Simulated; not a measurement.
# Calculations on BH2F

Part 1: Relaxation

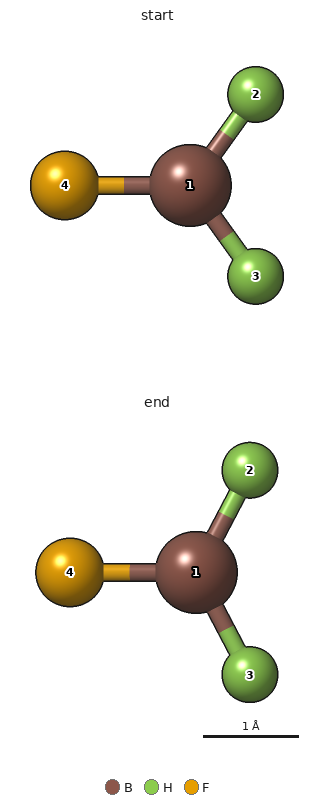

The structure of BH$_{2}$F before (top) and after (bottom) a relaxation, at one scale.

The picture is a ball-and-stick view, seen face on.

The run was meant to prepare an end point of a later path (reaction) calculation, from a guessed geometry; whether the relaxed structure still is that end point isn't judged here.

All numbers below come from RKS BLYP-D4/def2-SVP. (no spin polarisation; force threshold 0.03 eV/Å; at most 50 steps)

**What changed between the two?**

The largest moves after the best rigid fit, 0.13 Å, are those of H2 and H3. Largest moves by element: H 0.13 Å, B 0.06 Å, F 0.06 Å. Near-neighbour distances that change, for instance: B1–H2 1.179 → 1.215 Å, B1–F4 1.321 → 1.329 Å. Among the angles between lasting bonds that change: H2–B1–H3 108.6° → 124.6°, H2–B1–F4 125.7° → 117.7°. After 4 accepted moves (5 points after the start) the energy has fallen by 0.187 eV. The largest force component goes from 1.3 to 0.0028 eV/Å. The line search rejected the trial step at point 2 of the run, counted from 0. Cost: 3.2 s on 1 thread of Arm Neoverse V2 (shared host), peak memory 0.095 GiB.

Part 2: Relaxation

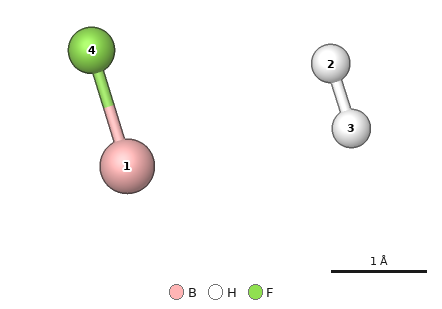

Starting structure of BH2F. A ball-and-stick model, seen face on.

The run was meant to prepare an end point of a later path (reaction) calculation, from a guessed geometry; whether the relaxed structure still is that end point isn't judged here.

These are results of RKS BLYP-D4/def2-SVP, not measurements.

The input:
```yaml
crystal:
  periodic: [false, false, false]
  atoms:
    - { symbol: B, position_ang: [-0.213391, -2.0e-05, -0.973018] }
    - { symbol: H, position_ang: [0.978276, 4.8e-05, 1.110922] }
    - { symbol: H, position_ang: [1.538, -3.0e-05, 0.660163] }
    - { symbol: F, position_ang: [-1.202986, 2.0e-06, -0.162967] }
basis:
  gaussian: { orbitals: def2-SVP }
hamiltonian:
  xc: blyp
  dispersion: d4
relax:
  f_tol: 0.03
  max_steps: 50
output:
  orbitals: {}
```

Command:
```bash
dft run input.yaml --threads 1 --pin off --max-ram 2048MiB --backend cpu --events-out ev --progress --plain --runs-dir out
```

Where does the relaxation end?

B1 moves most after the best rigid fit: 0.67 Å. Largest moves by element: B 0.67 Å, H 0.51 Å, F 0.20 Å. Near-neighbour distances that change, for instance: H2–H3 0.719 → 0.766 Å. After 8 geometry steps the energy has fallen by 4.67 kcal/mol. Largest force component: 1.5 eV/Å at the start, 0.022 eV/Å at the end. The forces were under the threshold at step 5 (counted from 0), but the run went on from there.

History of the run:

| step | E − E(0), kcal/mol | largest force component, eV/Å |
| --- | --- | --- |
| 0 | 0.00 | 1.4781 |
| 1 | -3.03 | 0.6463 |
| 2 | -4.33 | 0.3330 |
| 3 | -4.56 | 0.1596 |
| 4 | -4.65 | 0.0516 |
| 5 | -4.66 | 0.0062 |
| 6 | -4.67 | 0.0050 |
| 7 | -4.67 | 0.1072 |
| 8 | -4.67 | 0.0216 |

The structure at the end:

```xyz
4

B    -0.7013    0.0000   -1.4385
H     1.3160    0.0000    1.4930
H     1.8097    0.0000    0.9069
F    -1.3245    0.0000   -0.3263
```

After the run, drawn alike:

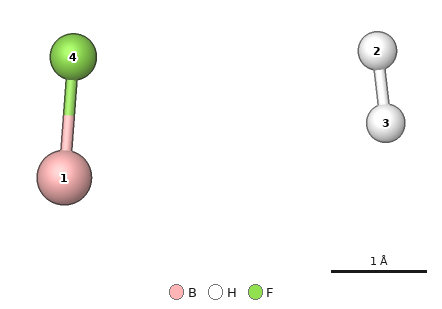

Limits of the set-up: the start holds two separate molecules, 2.4 Å apart at their closest, whose relative position is a soft coordinate.

Part 3: Path

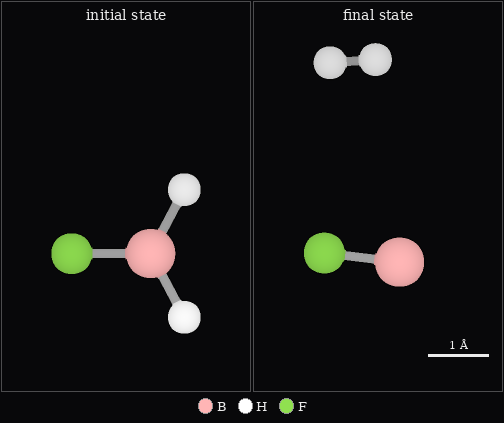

The two relaxed end points of a path for BH2F. A ball-and-stick model, seen face on.

Theory: RKS BLYP-D4/def2-SVP.

Set-up: 5 movable images; climbing image; force threshold 0.05 eV/Å; iteration limit 60.

Start:
```xyz
4

B     0.3181    0.0000    0.1837
H     0.2693    0.0000    1.3976
H     1.3450    0.0000   -0.4655
F    -0.8326    0.0000   -0.4807
```

End:
```xyz
4

B    -0.6784    0.0000   -1.4522
H     1.2968    0.0000    1.5077
H     1.7989    0.0000    0.9287
F    -1.3175    0.0000   -0.3490
```

> What barrier does the band find between them, and by what path?

Forward barrier 90.6 kcal/mol, backward barrier 35.4 kcal/mol, with image 2 at the top; the reaction energy is +55.2 kcal/mol. Breaking: B1–H2 (1.21 → 1.70 at the top → 3.56 Å), B1–H3 (1.21 → 1.23 at the top → 3.44 Å). Forming: H2–H3 (2.15 → 1.19 at the top → 0.77 Å). The band converged in 13 iterations. The largest component of the band force went from 49 to 0.042 eV/Å. The climbing image converged on the top of the path. Its vibrational analysis gives one imaginary mode (1460i cm⁻¹), as a transition state must have.

Energies of the converged images:

```json
{"image": "0", "path (Å)": "0.00", "E (kcal/mol)": "0.0"}
{"image": "1", "path (Å)": "0.55", "E (kcal/mol)": "32.8"}
{"image": "2", "path (Å)": "1.10", "E (kcal/mol)": "90.6"}
{"image": "3", "path (Å)": "1.59", "E (kcal/mol)": "67.5"}
{"image": "4", "path (Å)": "2.08", "E (kcal/mol)": "57.6"}
{"image": "5", "path (Å)": "2.57", "E (kcal/mol)": "55.4"}
{"image": "6", "path (Å)": "3.06", "E (kcal/mol)": "55.2"}
```

The geometry at the top of the path:

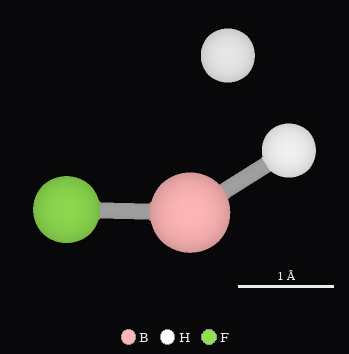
